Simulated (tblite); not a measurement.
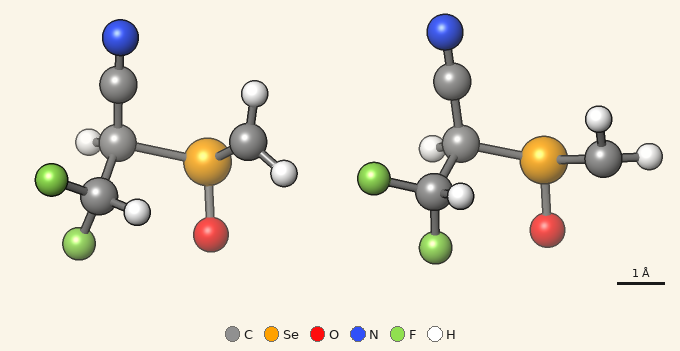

Two geometries of C₄H₄F₂NOSe (multiplicity 2), drawn at one scale. One is the start of a relaxation, the other its converged end. Style: ball-and-stick. Shown at a tilt.

Method: GFN2-xTB geometry optimisation, gas phase in tblite 0.8.0. 

> Which of the two is the end point?

The left one is the relaxed one. An H atom moves most after the best rigid fit: 0.96 Å. By element the largest moves are H 0.96 Å, F 0.54 Å, C 0.50 Å, N 0.39 Å, O 0.36 Å, Se 0.20 Å. Near-neighbour distances that change, for instance: C–Se 1.913 → 2.093 Å, C–Se 1.936 → 1.839 Å, O–Se 1.651 → 1.586 Å, C–C 1.460 → 1.424 Å. Bond angles that change, for instance: C–Se–C 114.9° → 98.4°, H–C–H 108.2° → 117.7°, Se–C–H 106.9° → 115.7°. Over 127 geometry steps the energy falls by 16.8 kcal/mol.

Time and hardware: the GFN2-xTB geometry optimisation behind this (13 atoms in its input) took 0.88 s of wall time on one thread of Arm Neoverse V1, with a peak memory of 0.18 GiB. The host was shared, so the time is rough.
